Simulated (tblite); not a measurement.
**Geometry relaxation of C$_{5}$H$_{13}$FSi$_{3}$ (part 1 of 4)**

C$_{5}$H$_{13}$FSi$_{3}$, computed with GFN2-xTB geometry optimisation, gas phase (tblite 0.8.0).

It belongs to a series of runs on one base structure; here: SiH2 inserted into a C-F bond.

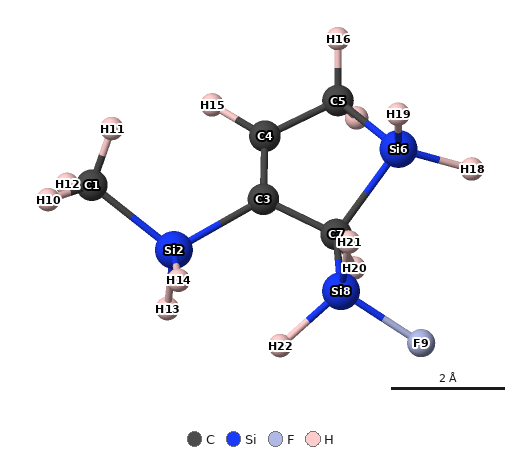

**Figure 1.** The structure as given in the input (ball-and-stick view, seen at a tilt; atoms are numbered from 1 in the order of the input). Bond lengths as drawn: C–C 1.26 to 1.48 Å, C–H 1.10 to 1.13 Å, C–Si 1.82 to 1.89 Å, F–Si 1.71 Å and H–Si 1.45 to 1.47 Å.

## The input
```
{"job": {"kind": "relax", "xc": "GFN2-xTB", "basis": "xTB"}, "charge": 0, "multiplicity": 1}
C      3.074700     0.088300     0.881400
Si     1.784400     0.738300    -0.299700
C      0.210700    -0.294600    -0.221900
C      0.162900    -1.443900     0.293900
C     -1.122000    -2.176200     0.312700
Si    -2.322600    -0.751000     0.168400
C     -1.040600     0.247700    -0.793700
Si    -1.311500     2.048300    -0.673200
F     -2.564600     2.435200    -1.765600
H      3.708000     0.899400     1.317000
H      2.548300    -0.365700     1.743500
H      3.709700    -0.661200     0.384900
H      2.228500     0.644400    -1.672000
H      1.495200     2.120600     0.089700
H      1.064500    -1.931100     0.764400
H     -1.279900    -2.784000     1.228400
H     -1.199400    -2.789000    -0.610200
H     -3.441700    -1.037300    -0.713800
H     -2.660100    -0.127100     1.439200
H     -1.098600    -0.076300    -1.851800
H     -1.791200     2.383200     0.672200
H     -0.165100     2.851300    -1.095800
```

The first line tells a small driver script what to run in tblite; the rest is the geometry in Å.

Launched with:
```bash
OMP_NUM_THREADS=1 python <driver script> task.json out
```

## Log
```
step      E/eV     max force
  0    -741.57559    5.685
  1    -741.79196    4.101
  2    -741.99885    1.127
  3    -742.04368    0.552
  4    -742.07193    0.702
  5    -742.13551    0.435
  6    -742.15510    0.322
  7    -742.17544    0.253
  8    -742.19015    0.352
  9    -742.20889    0.357
 10    -742.22443    0.307
 11    -742.23492    0.198
 12    -742.24042    0.157
 13    -742.24450    0.144
 14    -742.24921    0.158
 15    -742.25431    0.154
 16    -742.25881    0.121
 17    -742.26283    0.147
 18    -742.26706    0.143
 19    -742.27152    0.158
 20    -742.27599    0.160
 21    -742.28005    0.164
 22    -742.28340    0.132
 23    -742.28624    0.103
 24    -742.28889    0.135
 25    -742.29154    0.133
 26    -742.29430    0.123
 27    -742.29686    0.104
 28    -742.29884    0.093
 29    -742.30044    0.093
 30    -742.30221    0.095
 31    -742.30456    0.130
 32    -742.30737    0.131
 33    -742.31019    0.128
 34    -742.31278    0.121
 35    -742.31511    0.088
 36    -742.31706    0.097
 37    -742.31870    0.109
 38    -742.32022    0.121
 39    -742.32198    0.125
 40    -742.32437    0.113
 41    -742.32754    0.135
 42    -742.33124    0.140
 43    -742.33511    0.152
 44    -742.33861    0.159
 45    -742.34121    0.124
 46    -742.34264    0.109
 47    -742.34502    0.111
 48    -742.34704    0.091
 49    -742.35018    0.101
 50    -742.35224    0.106
 51    -742.35548    0.116
 52    -742.35829    0.119
 53    -742.36098    0.093
 54    -742.36303    0.080
 55    -742.36475    0.079
 56    -742.36614    0.071
 57    -742.36716    0.109
 58    -742.36818    0.094
 59    -742.36910    0.067
 60    -742.37050    0.076
 61    -742.37116    0.083
 62    -742.37227    0.060
 63    -742.37284    0.050
 64    -742.37329    0.043
 65    -742.37365    0.041
 66    -742.37405    0.046
 67    -742.37445    0.053
 68    -742.37492    0.045
 69    -742.37546    0.052
 70    -742.37605    0.063
 71    -742.37666    0.067
 72    -742.37727    0.053
 73    -742.37799    0.057
 74    -742.37879    0.060
 75    -742.37978    0.072
 76    -742.38080    0.096
 77    -742.38188    0.096
 78    -742.38298    0.081
 79    -742.38409    0.070
 80    -742.38499    0.056
 81    -742.38567    0.077
 82    -742.38630    0.061
 83    -742.38729    0.061
 84    -742.38842    0.063
 85    -742.38975    0.095
 86    -742.39091    0.087
 87    -742.39180    0.061
 88    -742.39247    0.048
 89    -742.39293    0.045
 90    -742.39327    0.043
 91    -742.39366    0.046
 92    -742.39421    0.047
 93    -742.39486    0.051
 94    -742.39540    0.039
 95    -742.39582    0.034
 96    -742.39623    0.038
 97    -742.39681    0.049
 98    -742.39758    0.059
 99    -742.39846    0.066
100    -742.39934    0.079
101    -742.40021    0.070
102    -742.40096    0.070
103    -742.40142    0.052
104    -742.40186    0.047
105    -742.40228    0.047
106    -742.40335    0.089
107    -742.40463    0.127
108    -742.40702    0.190
109    -742.40997    0.173
110    -742.41186    0.174
111    -742.41395    0.169
112    -742.41579    0.119
113    -742.41705    0.092
114    -742.41899    0.097
115    -742.42132    0.147
116    -742.42291    0.067
117    -742.42376    0.058
118    -742.42479    0.048
119    -742.42476    0.122
120    -742.42588    0.078
121    -742.42630    0.071
122    -742.42714    0.046
123    -742.42773    0.066
124    -742.42810    0.054
125    -742.42882    0.043
126    -742.42931    0.043
127    -742.42977    0.046
128    -742.43013    0.035
129    -742.43041    0.027
130    -742.43060    0.026
131    -742.43073    0.022
132    -742.43083    0.022
133    -742.43092    0.027
134    -742.43102    0.021
135    -742.43112    0.022
136    -742.43119    0.018
137    -742.43123    0.011
138    -742.43126    0.013
139    -742.43129    0.012
140    -742.43131    0.013
141    -742.43133    0.011
142    -742.43135    0.010
```

## Trajectory as extended XYZ (Å, eV, eV/Å), 37 of the 143 frames kept, from step=0 to step=142
```
22
Properties=species:S:1:pos:R:3:forces:R:3 step=0 energy=-741.57559
C     3.0747    0.0883    0.8814    0.5610  -0.0440   1.0180
Si    1.7844    0.7383   -0.2997   -0.3510   0.1770  -0.0940
C     0.2107   -0.2946   -0.2219    1.4180   4.4580  -1.5700
C     0.1629   -1.4439    0.2939    1.3240  -4.8260   2.6970
C    -1.1220   -2.1762    0.3127   -0.5510  -1.0290   0.3220
Si   -2.3226   -0.7510    0.1684   -0.9110   0.1240  -0.3950
C    -1.0406    0.2477   -0.7937   -0.5230  -0.7580  -0.8430
Si   -1.3115    2.0483   -0.6732   -1.1900   1.8070  -0.9240
F    -2.5646    2.4352   -1.7656    1.2910  -0.3900   1.2110
H     3.7080    0.8994    1.3170   -0.3800  -0.7560  -0.5590
H     2.5483   -0.3657    1.7435    0.5320   0.0350  -0.4620
H     3.7097   -0.6612    0.3849   -0.2060   0.3540   0.5170
H     2.2285    0.6444   -1.6720    0.2560   0.1150  -0.4810
H     1.4952    2.1206    0.0897    0.1380   0.0170   0.0730
H     1.0645   -1.9311    0.7644   -0.9570   0.3900  -0.5470
H    -1.2799   -2.7840    1.2284    0.3320   0.0280  -0.7800
H    -1.1994   -2.7890   -0.6102    0.0600  -0.0920   0.7260
H    -3.4417   -1.0373   -0.7138   -0.3280  -0.0750   0.0620
H    -2.6601   -0.1271    1.4392   -0.0870  -0.0120   0.1760
H    -1.0986   -0.0763   -1.8518    0.0460   0.2070   0.2360
H    -1.7912    2.3832    0.6722   -0.0290   0.1600  -0.2260
H    -0.1651    2.8513   -1.0958   -0.4430   0.1090  -0.1570
22
Properties=species:S:1:pos:R:3:forces:R:3 step=4 energy=-742.07193
C     3.0812    0.0859    0.9013   -0.0490  -0.0030   0.0010
Si    1.7965    0.7529   -0.3053   -0.0120  -0.0110  -0.1390
C     0.2357   -0.2716   -0.2194    0.0420   0.6570  -0.2450
C     0.1821   -1.4758    0.3216    0.0070  -0.5310   0.3170
C    -1.1324   -2.1912    0.3220   -0.0290   0.0120   0.0790
Si   -2.3506   -0.7516    0.1532   -0.1330  -0.0240  -0.1230
C    -1.0548    0.2464   -0.8091    0.0840  -0.0200   0.0120
Si   -1.3417    2.0949   -0.6957    0.2630  -0.0950   0.2050
F    -2.5269    2.4273   -1.7253   -0.2070   0.1230  -0.0720
H     3.7052    0.8767    1.2977    0.1320  -0.0100  -0.0510
H     2.5712   -0.3739    1.7378    0.1180  -0.1400   0.1290
H     3.7066   -0.6496    0.4124    0.1140  -0.0760   0.1480
H     2.2461    0.6547   -1.6956    0.1740   0.1460  -0.1140
H     1.5054    2.1286    0.0951    0.1320   0.0960   0.0430
H     1.0555   -1.9396    0.7608   -0.1110  -0.1010  -0.0280
H    -1.2687   -2.8048    1.2070    0.0960  -0.2240  -0.0800
H    -1.1989   -2.8077   -0.5785    0.0240  -0.2300   0.2150
H    -3.4743   -1.0449   -0.7150   -0.3570  -0.0870   0.0220
H    -2.6666   -0.1306    1.4453   -0.0790  -0.0960  -0.0450
H    -1.0966   -0.0698   -1.8593    0.0540   0.1220   0.0220
H    -1.7950    2.3971    0.6572   -0.0850   0.2190  -0.0830
H    -0.1893    2.8659   -1.1099   -0.1780   0.2730  -0.2110
22
Properties=species:S:1:pos:R:3:forces:R:3 step=8 energy=-742.19015
C     3.0836    0.0757    0.9087    0.1280  -0.0750  -0.0300
Si    1.8135    0.7610   -0.3307    0.1220  -0.1040   0.1840
C     0.2423   -0.2589   -0.2145   -0.0340  -0.3380   0.0910
C     0.1766   -1.4767    0.3373   -0.1150   0.0890  -0.1430
C    -1.1412   -2.1993    0.3389    0.0260  -0.0550  -0.0470
Si   -2.3866   -0.7682    0.1176    0.0720  -0.1750   0.0030
C    -1.0511    0.2473   -0.8042   -0.1040   0.1380   0.0880
Si   -1.3239    2.1037   -0.6878   -0.1800   0.2100  -0.0790
F    -2.5407    2.4467   -1.7038    0.0380  -0.0420   0.1110
H     3.7309    0.8662    1.2794   -0.0620  -0.0230   0.0130
H     2.6086   -0.4015    1.7636    0.0130   0.1430  -0.0540
H     3.7314   -0.6663    0.4546   -0.0010  -0.0570  -0.0640
H     2.2984    0.6999   -1.7261    0.0320   0.0930   0.1480
H     1.5486    2.1483    0.1023    0.0960  -0.1130  -0.0840
H     1.0376   -1.9738    0.7608   -0.0180   0.0370  -0.0010
H    -1.2461   -2.8612    1.1959   -0.0350   0.1780   0.1830
H    -1.1909   -2.8683   -0.5234    0.0600   0.0140  -0.1350
H    -3.5682   -1.0683   -0.7009    0.0720  -0.0060   0.1350
H    -2.6923   -0.1609    1.4269   -0.0770  -0.0920  -0.1400
H    -1.0802   -0.0354   -1.8621    0.0600   0.0390  -0.0380
H    -1.8191    2.4633    0.6387    0.0350   0.0960  -0.0760
H    -0.2419    2.9460   -1.1728   -0.1280   0.0440  -0.0660
22
Properties=species:S:1:pos:R:3:forces:R:3 step=12 energy=-742.24042
C     3.1116    0.0556    0.9078   -0.0260  -0.0010   0.0020
Si    1.8284    0.7346   -0.3135   -0.0470  -0.0300  -0.0040
C     0.2367   -0.2726   -0.2129   -0.0110   0.1540   0.0280
C     0.1608   -1.4882    0.3295    0.0920  -0.0440   0.0040
C    -1.1444   -2.2244    0.3370    0.0210   0.0330  -0.0530
Si   -2.3864   -0.8040    0.0975    0.0080   0.1310  -0.0260
C    -1.0591    0.2626   -0.7894    0.0600   0.0530  -0.0400
Si   -1.3352    2.1331   -0.6915   -0.0050  -0.0170   0.0230
F    -2.5653    2.4533   -1.6881   -0.1210  -0.0420  -0.0290
H     3.7386    0.8616    1.2756    0.0840  -0.0530  -0.0570
H     2.6263   -0.3879    1.7711    0.0240  -0.0420   0.0180
H     3.7509   -0.6957    0.4564    0.0110   0.0050   0.0350
H     2.3309    0.7423   -1.7010    0.0130  -0.0390   0.0720
H     1.5910    2.1318    0.0880   -0.0250  -0.0410   0.0150
H     1.0202   -1.9811    0.7573    0.0770  -0.0220  -0.0010
H    -1.2442   -2.8443    1.2281   -0.0620   0.0830  -0.0420
H    -1.1729   -2.8968   -0.5244    0.0060  -0.0880   0.0420
H    -3.5983   -1.0843   -0.6649    0.0110  -0.0820  -0.0660
H    -2.7240   -0.1982    1.3880   -0.0530  -0.0120   0.0860
H    -1.0594   -0.0011   -1.8556   -0.0320   0.0500   0.0000
H    -1.8265    2.5233    0.6244    0.0400   0.0620  -0.0010
H    -0.2902    2.9999   -1.2213   -0.0640  -0.0590  -0.0030
22
Properties=species:S:1:pos:R:3:forces:R:3 step=16 energy=-742.25881
C     3.1194    0.0450    0.9094    0.0540  -0.0350   0.0370
Si    1.8303    0.7215   -0.3025    0.0630   0.0860   0.0240
C     0.2336   -0.2608   -0.1989    0.0360  -0.1020  -0.0270
C     0.1713   -1.4913    0.3207   -0.0720   0.0860  -0.0220
C    -1.1398   -2.2208    0.3222   -0.0240   0.0560   0.0120
Si   -2.3855   -0.7912    0.0840   -0.0250  -0.0740   0.0220
C    -1.0533    0.2821   -0.7887   -0.0550  -0.0780   0.0660
Si   -1.3530    2.1461   -0.6932   -0.0640  -0.0080  -0.0280
F    -2.6009    2.4404   -1.6814   -0.0430  -0.0680   0.0460
H     3.7626    0.8454    1.2586    0.0290   0.0120   0.0010
H     2.6413   -0.3923    1.7792    0.0290  -0.0190   0.0500
H     3.7597   -0.7080    0.4652   -0.0190  -0.0730  -0.0360
H     2.3489    0.7468   -1.6761    0.0300  -0.0770  -0.0680
H     1.5997    2.1168    0.0878   -0.0620   0.0810   0.0660
H     1.0324   -1.9867    0.7529   -0.0480   0.0660  -0.0870
H    -1.2603   -2.8129    1.2300   -0.0160   0.0580  -0.0230
H    -1.1640   -2.9292   -0.5125   -0.0080   0.0490   0.0520
H    -3.6019   -1.1119   -0.6673    0.1090  -0.0120  -0.0390
H    -2.7502   -0.2179    1.3912    0.0140  -0.0330  -0.0580
H    -1.0576    0.0252   -1.8566    0.0270   0.0190   0.0200
H    -1.8187    2.5650    0.6193   -0.0060   0.0410   0.0550
H    -0.3247    3.0080   -1.2447    0.0500   0.0260  -0.0610
22
Properties=species:S:1:pos:R:3:forces:R:3 step=20 energy=-742.27599
C     3.1383    0.0273    0.9179   -0.0250   0.0230  -0.0420
Si    1.8448    0.7265   -0.2871   -0.0080  -0.0110  -0.0140
C     0.2380   -0.2526   -0.1998   -0.0280   0.1380  -0.0540
C     0.1684   -1.4826    0.3104    0.0220  -0.0040   0.0050
C    -1.1416   -2.2068    0.3124    0.0110  -0.0610   0.0810
Si   -2.3880   -0.7933    0.0752    0.0120   0.0110  -0.0460
C    -1.0570    0.2915   -0.7761    0.0290   0.1320  -0.0360
Si   -1.3787    2.1572   -0.6957    0.0790   0.0440   0.0630
F    -2.6521    2.4080   -1.6642    0.0060  -0.0460   0.0780
H     3.7955    0.8286    1.2433    0.0180  -0.0670   0.0370
H     2.6664   -0.4000    1.7988    0.0700   0.0390  -0.0130
H     3.7610   -0.7384    0.4649   -0.0590  -0.0080   0.0030
H     2.3725    0.7284   -1.6638   -0.0070  -0.0270   0.0310
H     1.5905    2.1215    0.1058   -0.0060  -0.0020   0.0330
H     1.0346   -1.9772    0.7260    0.0030  -0.0330  -0.0200
H    -1.2809   -2.7669    1.2322    0.0420  -0.0690   0.1380
H    -1.1581   -2.9468   -0.4913   -0.0200   0.0590  -0.0460
H    -3.5785   -1.1443   -0.6869   -0.0450  -0.0100  -0.1220
H    -2.7732   -0.2444    1.3826   -0.0050   0.0160  -0.0070
H    -1.0505    0.0549   -1.8494   -0.0100  -0.0350   0.0260
H    -1.8103    2.6143    0.6237    0.0100  -0.0240  -0.0810
H    -0.3516    3.0143   -1.2807   -0.0900  -0.0660  -0.0130
22
Properties=species:S:1:pos:R:3:forces:R:3 step=24 energy=-742.28889
C     3.1498    0.0172    0.9182    0.0000   0.0040   0.0100
Si    1.8540    0.7321   -0.2775   -0.0400  -0.0190   0.0290
C     0.2372   -0.2336   -0.2029   -0.0060  -0.0970   0.0930
C     0.1675   -1.4688    0.3012   -0.0040  -0.0140   0.0210
C    -1.1409   -2.2025    0.3231   -0.0010   0.0640   0.0110
Si   -2.3915   -0.7942    0.0570   -0.0210   0.0020  -0.0070
C    -1.0571    0.3148   -0.7698   -0.0170  -0.1060   0.0120
Si   -1.3883    2.1719   -0.6898   -0.0240  -0.0390  -0.0210
F    -2.6909    2.3728   -1.6295   -0.0250   0.0070   0.0400
H     3.8286    0.8019    1.2374    0.0430  -0.0120  -0.0230
H     2.6996   -0.3989    1.8141   -0.0540   0.0220  -0.0010
H     3.7492   -0.7659    0.4640   -0.0360   0.0080  -0.0430
H     2.3919    0.7097   -1.6504   -0.0160   0.0280   0.0340
H     1.5843    2.1245    0.1276    0.0380  -0.0500  -0.0120
H     1.0359   -1.9748    0.6982    0.0340   0.0120  -0.0020
H    -1.2829   -2.7464    1.2580    0.1030   0.0030  -0.0450
H    -1.1578   -2.9478   -0.4777   -0.0050   0.0420   0.0520
H    -3.5672   -1.1701   -0.7286    0.0540   0.0480  -0.0500
H    -2.7931   -0.2630    1.3692   -0.0260   0.0270  -0.0590
H    -1.0471    0.0735   -1.8409   -0.0200   0.0090  -0.0390
H    -1.8042    2.6527    0.6172   -0.0090   0.0110   0.0660
H    -0.3874    3.0142   -1.3194    0.0330   0.0480  -0.0650
```

Timing: the GFN2-xTB geometry optimisation behind this (22 atoms in its input) needed 1.7 s (wall time) on one thread of Arm Neoverse V1, with a peak memory of 0.18 GiB. The host was shared with other jobs, which can slow a run.
